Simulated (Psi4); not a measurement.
Single-point calculation of CH3FSi

The run: single-point calculation of CH3FSi, SMILES C[Si]F. Method and program: MP2/def2-QZVPP, RHF (Psi4 1.11).

The geometry was optimised with PBE0/def2-TZVP.

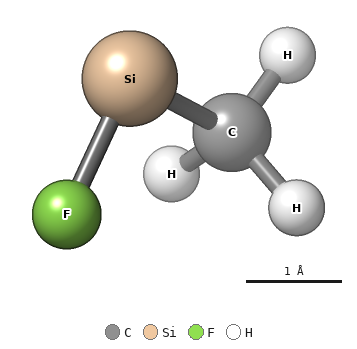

**Figure 1.** The structure (ball-and-stick view, seen at a tilt).

**Input file (calc.py)**
```python
import psi4

psi4.set_memory(3300000000)
psi4.set_num_threads(2)
psi4.core.set_output_file('run.log', False)

with open('ch3fsi.xyz') as f:
    atoms = ''.join(f.readlines()[2:])
m = psi4.geometry('0 1\n' + atoms + 'symmetry c1')

psi4.set_options({
    'basis': 'def2-QZVPP',
    'scf_type': 'df',
    'num_frozen_docc': 7,
})

e, wfn = psi4.energy("mp2", return_wfn=True)
print('E =', round(e, 9))
for k, v in sorted(psi4.core.scalar_variables().items()):
    print(f'{k:45s} {v:18.10f}')
```

**File ch3fsi.xyz**
```
6
CH3FSi
C     -0.280260     0.381480    -0.140110
Si     0.513310    -0.582870     1.272620
F      1.406040    -1.602700     0.384650
H     -0.946580     1.172860     0.210020
H      0.497720     0.824010    -0.773950
H     -0.851490    -0.306560    -0.775970
```

Hardware: 2 threads of AMD EPYC (Zen 3), 192 GiB of memory available, shared host.

Command:
```bash
python calc.py
```

**What the program printed**
```
=> Loading Basis Set <=

    Name: DEF2-QZVPP
    Role: ORBITAL
    Keyword: BASIS

         ---------------------------------------------------------
                                   SCF
                              RHF Reference
                        2 Threads,   3147 MiB Core
         ---------------------------------------------------------

  ==> Geometry <==

    Molecular point group: c1
    Full point group: C1

    Geometry (in Angstrom), charge = 0, multiplicity = 1:

       Center              X                  Y                   Z               Mass
    ------------   -----------------  -----------------  -----------------  -----------------
         C           -0.867363344696     1.034304765290    -0.783348646210    12.000000000000
         SI          -0.073793344696     0.069954765290     0.629381353790    27.976926534650
         F            0.818936655304    -0.949875234710    -0.258588646210    18.998403162730
         H           -1.533683344696     1.825684765290    -0.433218646210     1.007825032230
         H           -0.089383344696     1.476834765290    -1.417188646210     1.007825032230
         H           -1.438593344696     0.346264765290    -1.419208646210     1.007825032230

  Running in c1 symmetry.

  Rotational constants: A =      0.72187  B =      0.26197  C =      0.19931 [cm^-1]
  Rotational constants: A =  21641.25021  B =   7853.81173  C =   5975.29027 [MHz]
  Nuclear repulsion =   98.643180284148102

  Charge       = 0
  Multiplicity = 1
  Electrons    = 32
  Nalpha       = 16
  Nbeta        = 16

  ==> Algorithm <==

  SCF Algorithm Type is DF.
  DIIS enabled.
  MOM disabled.
  Fractional occupation disabled.
  Guess Type is SAD.
  Energy threshold   = 1.00e-08
  Density threshold  = 1.00e-08
  Integral threshold = 1.00e-12

  ==> Primary Basis <==

  Basis Set: DEF2-QZVPP
    Blend: DEF2-QZVPP
    Number of shells: 86
    Number of basis functions: 274
    Number of Cartesian functions: 335
    Spherical Harmonics?: true
    Max angular momentum: 4

   => Loading Basis Set <=

    Name: (DEF2-QZVPP AUX)
    Role: JKFIT
    Keyword: DF_BASIS_SCF

  ==> Integral Setup <==

  DFHelper Memory: AOs need 0.197 GiB; user supplied 2.305 GiB.
  SCF_SUBTYPE=INCORE selected. In-core MEM_DF algorithm will be used.
  Using in-core AOs.

  ==> MemDFJK: Density-Fitted J/K Matrices <==

    J tasked:                   Yes
    K tasked:                   Yes
    wK tasked:                   No
    Memory [MiB]:              2360
    Algorithm:                 Core
    Schwarz Cutoff:           1E-12
    Mask sparsity (%):       3.6416
    Fitting Condition:        1E-10

   => Auxiliary Basis Set <=

  Basis Set: (DEF2-QZVPP AUX)
    Blend: DEF2-UNIVERSAL-JKFIT
    Number of shells: 106
    Number of basis functions: 334
    Number of Cartesian functions: 397
    Spherical Harmonics?: true
    Max angular momentum: 4

  Minimum eigenvalue in the overlap matrix is 1.1920298347E-04.
  Reciprocal condition number of the overlap matrix is 1.3255713608E-05.
    Using symmetric orthogonalization.

  ==> Pre-Iterations <==

  SCF Guess: Superposition of Atomic Densities via on-the-fly atomic UHF (no occupation information).

   -------------------------
    Irrep   Nso     Nmo
   -------------------------
     A        274     274
   -------------------------
    Total     274     274
   -------------------------

  ==> Iterations <==

                           Total Energy        Delta E     RMS |[F,P]|

   @DF-RHF iter SAD:  -427.15351129659672   -4.27154e+02   0.00000e+00
   @DF-RHF iter   1:  -427.98004114618152   -8.26530e-01   1.82300e-03 DIIS/ADIIS
   @DF-RHF iter   2:  -428.06657769998606   -8.65366e-02   9.86029e-04 DIIS/ADIIS
   @DF-RHF iter   3:  -428.09196405619952   -2.53864e-02   1.49321e-04 DIIS/ADIIS
   @DF-RHF iter   4:  -428.09319417250936   -1.23012e-03   5.92521e-05 DIIS
   @DF-RHF iter   5:  -428.09341676244691   -2.22590e-04   1.47892e-05 DIIS
   @DF-RHF iter   6:  -428.09343199242062   -1.52300e-05   3.34987e-06 DIIS
   @DF-RHF iter   7:  -428.09343318749660   -1.19508e-06   7.48347e-07 DIIS
   @DF-RHF iter   8:  -428.09343325113372   -6.36371e-08   1.57061e-07 DIIS
   @DF-RHF iter   9:  -428.09343325425249   -3.11877e-09   3.81454e-08 DIIS
   @DF-RHF iter  10:  -428.09343325445531   -2.02817e-10   9.07336e-09 DIIS
  Energy and wave function converged.

  ==> Post-Iterations <==

    Orbital Energies [Eh]
    ---------------------

    Doubly Occupied:

       1A    -68.819403     2A    -26.277923     3A    -11.209693
       4A     -6.160922     5A     -4.263983     6A     -4.263586
       7A     -4.262003     8A     -1.577377     9A     -0.954997
      10A     -0.740021    11A     -0.662334    12A     -0.651061
      13A     -0.565987    14A     -0.560211    15A     -0.532558
      16A     -0.336786

    Virtual:

      17A      0.031993    18A      0.094405    19A      0.108627
      20A      0.137694    21A      0.153191    22A      0.174178
      23A      0.202028    24A      0.220335    25A      0.226754
      26A      0.237447    27A      0.263133    28A      0.275883
      29A      0.310645    30A      0.326202    31A      0.359841
      32A      0.373780    33A      0.391336    34A      0.445857
      35A      0.447033    36A      0.474810    37A      0.505567
      38A      0.548900    39A      0.560032    40A      0.602655
      41A      0.638619    42A      0.676491    43A      0.687344
      44A      0.706976    45A      0.744411    46A      0.754871
      47A      0.759003    48A      0.771604    49A      0.793958
      50A      0.823202    51A      0.832526    52A      0.833115
      53A      0.848749    54A      0.862034    55A      0.869510
      56A      0.945525    57A      0.950799    58A      0.968969
      59A      0.976890    60A      0.996862    61A      1.005716
      62A      1.032140    63A      1.062428    64A      1.124802
      65A      1.182284    66A      1.195651    67A      1.200121
      68A      1.254932    69A      1.268413    70A      1.288794
      71A      1.319273    72A      1.348878    73A      1.350949
      74A      1.359161    75A      1.446810    76A      1.576692
      77A      1.594520    78A      1.625632    79A      1.733320
      80A      1.809256    81A      1.886583    82A      1.894264
      83A      1.952293    84A      1.973785    85A      1.976027
      86A      1.986613    87A      2.007946    88A      2.021283
      89A      2.034589    90A      2.071782    91A      2.098948
      92A      2.123460    93A      2.143490    94A      2.153824
      95A      2.182396    96A      2.230938    97A      2.240518
      98A      2.244781    99A      2.302268   100A      2.314931
     101A      2.339174   102A      2.347228   103A      2.369774
     104A      2.374802   105A      2.420231   106A      2.422855
     107A      2.435550   108A      2.437618   109A      2.466831
     110A      2.477344   111A      2.494477   112A      2.532784
     113A      2.551733   114A      2.576618   115A      2.622753
     116A      2.668917   117A      2.709003   118A      2.778414
     119A      2.793960   120A      2.855434   121A      2.887650
     122A      2.936985   123A      2.940868   124A      3.016029
     125A      3.071972   126A      3.075127   127A      3.127039
     128A      3.136750   129A      3.160876   130A      3.179330
     131A      3.237030   132A      3.262746   133A      3.309831
     134A      3.383164   135A      3.417747   136A      3.432158
     137A      3.542139   138A      3.582823   139A      3.613410
     140A      3.709740   141A      3.807243   142A      3.871611
     143A      3.911398   144A      3.919677   145A      3.990557
     146A      4.140526   147A      4.158665   148A      4.422630
     149A      4.480480   150A      4.500462   151A      4.601023
     152A      4.603724   153A      4.730467   154A      4.832933
     155A      4.861853   156A      4.906935   157A      5.053493
     158A      5.122784   159A      5.393526   160A      5.577195
     161A      5.580905   162A      5.613298   163A      5.695776
     164A      5.757999   165A      5.869071   166A      5.894615
     167A      5.934606   168A      5.957066   169A      6.055643
     170A      6.059024   171A      6.078856   172A      6.158694
     173A      6.179550   174A      6.182435   175A      6.204067
     176A      6.215466   177A      6.258331   178A      6.325059
     179A      6.334243   180A      6.418744   181A      6.429401
     182A      6.437488   183A      6.492237   184A      6.608443
     185A      6.623438   186A      6.703794   187A      6.706205
     188A      6.727233   189A      6.839828   190A      6.878976
     191A      6.909798   192A      6.929997   193A      6.987613
     194A      7.028577   195A      7.143022   196A      7.182204
     197A      7.340363   198A      7.342716   199A      7.446431
     200A      7.520028   201A      7.697141   202A      7.751641
     203A      7.763144   204A      7.767317   205A      7.785503
     206A      7.828971   207A      7.979259   208A      7.995408
     209A      8.005057   210A      8.084357   211A      8.098655
     212A      8.119975   213A      8.122884   214A      8.150206
     215A      8.420222   216A      8.629084   217A      8.670427
     218A      8.682122   219A      8.683623   220A      8.684613
     221A      8.707288   222A      8.749892   223A      8.765771
     224A      8.812419   225A      8.960292   226A      9.183962
     227A      9.193032   228A      9.217693   229A      9.227739
     230A      9.285424   231A     10.077080   232A     10.090437
     233A     10.191347   234A     10.203649   235A     10.242058
     236A     10.439418   237A     10.592921   238A     10.662202
     239A     10.882600   240A     11.953857   241A     11.989985
     242A     12.008074   243A     12.008220   244A     12.012749
     245A     12.012796   246A     12.033908   247A     12.047288
     248A     12.102851   249A     12.107712   250A     12.189787
     251A     12.235642   252A     12.797535   253A     13.092709
     254A     13.506007   255A     15.308625   256A     15.315614
     257A     15.425936   258A     15.445362   259A     15.656565
     260A     15.658496   261A     15.703550   262A     16.302380
     263A     16.645174   264A     16.688302   265A     16.963276
     266A     17.032757   267A     17.127571   268A     17.455860
     269A     29.838822   270A     55.643633   271A     59.233640
     272A    150.417257   273A    288.897638   274A    319.561013

    Final Occupation by Irrep:
              A
    DOCC [    16 ]
    NA   [    16 ]
    NB   [    16 ]

  @DF-RHF Final Energy:  -428.09343325445531

   => Energetics <=

    Nuclear Repulsion Energy =             98.6431802841481016
    One-Electron Energy =                -789.7955335764461324
    Two-Electron Energy =                 263.0589200378427108
    Total Energy =                       -428.0934332544553058

Computation Completed

Properties will be evaluated at   0.000000,   0.000000,   0.000000 [a0]

Properties computed using the SCF density matrix

 Multipole Moments:

 ------------------------------------------------------------------------------------
     Multipole            Electronic (a.u.)      Nuclear  (a.u.)        Total (a.u.)
 ------------------------------------------------------------------------------------

 L = 1.  Multiply by 2.5417464519 to convert [e a0] to [Debye]
 Dipole X            :          3.2267542           -3.6443690           -0.4176148
 Dipole Y            :         -3.8245515            4.3182179            0.4936664
 Dipole Z            :          2.6308543           -2.8075031           -0.1766488
 Magnitude           :                                                    0.6703085

 ------------------------------------------------------------------------------------

	total time  =          3 seconds =       0.05 minutes

  //>>>>>>>>>>>>>>>>>>>>>>>>>>>>>>>>>>>//
  //               DFMP2               //
  //<<<<<<<<<<<<<<<<<<<<<<<<<<<<<<<<<<<//

   => Loading Basis Set <=

    Name: (DEF2-QZVPP AUX)
    Role: RIFIT
    Keyword: DF_BASIS_MP2

	 --------------------------------------------------------
	                          DF-MP2
	      2nd-Order Density-Fitted Moller-Plesset Theory
	              RMP2 Wavefunction,   2 Threads

	 --------------------------------------------------------

   => Auxiliary Basis Set <=

  Basis Set: (DEF2-QZVPP AUX)
    Blend: DEF2-QZVPP-RI
    Number of shells: 155
    Number of basis functions: 617
    Number of Cartesian functions: 817
    Spherical Harmonics?: true
    Max angular momentum: 5

	 --------------------------------------------------------
	                 NBF =   274, NAUX =   617
	 --------------------------------------------------------
	   CLASS    FOCC     OCC    AOCC    AVIR     VIR    FVIR
	   PAIRS       7      16       9     258     258       0
	 --------------------------------------------------------

	-----------------------------------------------------------
	 ==================> DF-MP2 Energies <====================
	-----------------------------------------------------------
	 Reference Energy          =    -428.0934332544553058 [Eh]
	 Singles Energy            =      -0.0000000000000000 [Eh]
	 Same-Spin Energy          =      -0.1294054760883200 [Eh]
	 Opposite-Spin Energy      =      -0.4426926192083633 [Eh]
	 Correlation Energy        =      -0.5720980952966833 [Eh]
	 Total Energy              =    -428.6655313497519728 [Eh]
	-----------------------------------------------------------
	 ================> DF-SCS-MP2 Energies <==================
	-----------------------------------------------------------
	 SCS Same-Spin Scale       =       0.3333333333333333 [-]
	 SCS Opposite-Spin Scale   =       1.2000000000000000 [-]
	 SCS Same-Spin Energy      =      -0.0431351586961067 [Eh]
	 SCS Opposite-Spin Energy  =      -0.5312311430500359 [Eh]
	 SCS Correlation Energy    =      -0.5743663017461426 [Eh]
	 SCS Total Energy          =    -428.6677995562014303 [Eh]
	-----------------------------------------------------------

	total time  =          1 seconds =       0.02 minutes
```

**Standard output**
```
E = -428.66553135
CURRENT CORRELATION ENERGY                         -0.5720980953
CURRENT ENERGY                                   -428.6655313498
CURRENT REFERENCE ENERGY                         -428.0934332545
CUSTOM SCS-MP2 CORRELATION ENERGY                  -0.5743663017
CUSTOM SCS-MP2 TOTAL ENERGY                      -428.6677995562
DD SOLVATION ENERGY                                 0.0000000000
HF KINETIC ENERGY                                 427.9959213255
HF POTENTIAL ENERGY                              -856.0893545800
HF TOTAL ENERGY                                  -428.0934332545
HF VIRIAL RATIO                                     2.0002278338
MP2 CORRELATION ENERGY                             -0.5720980953
MP2 DOUBLES ENERGY                                 -0.5720980953
MP2 OPPOSITE-SPIN CORRELATION ENERGY               -0.4426926192
MP2 SAME-SPIN CORRELATION ENERGY                   -0.1294054761
MP2 SINGLES ENERGY                                 -0.0000000000
MP2 TOTAL ENERGY                                 -428.6655313498
NUCLEAR REPULSION ENERGY                           98.6431802841
ONE-ELECTRON ENERGY                              -789.7955335764
PCM POLARIZATION ENERGY                             0.0000000000
PE ENERGY                                           0.0000000000
SCF ITERATION ENERGY                             -428.0934332545
SCF ITERATIONS                                     10.0000000000
SCF TOTAL ENERGY                                 -428.0934332545
SCS-MP2 CORRELATION ENERGY                         -0.5743663017
SCS-MP2 TOTAL ENERGY                             -428.6677995562
TWO-ELECTRON ENERGY                               263.0589200378
```

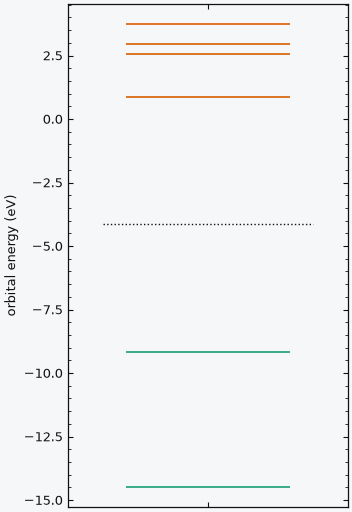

**Figure 2.** Orbital energies near the frontier (SCF reference); the dotted line parts filled from empty levels, and levels within 0.02 eV of each other stand side by side. Highest filled −9.16 eV, lowest empty 0.87 eV, 10.03 eV apart.

**Key numbers**

```csv
quantity,value
outcome,converged
total energy,−428.665531 hartree
SCF energy,−428.093433 hartree
MP2 energy,−428.665531 hartree
correlation energy,−0.572098 hartree
basis functions,274
HOMO of the SCF reference,−9.16 eV
LUMO of the SCF reference,0.87 eV
wall time,6 s (CPU time 12 s)
peak memory,0.64 GiB
```
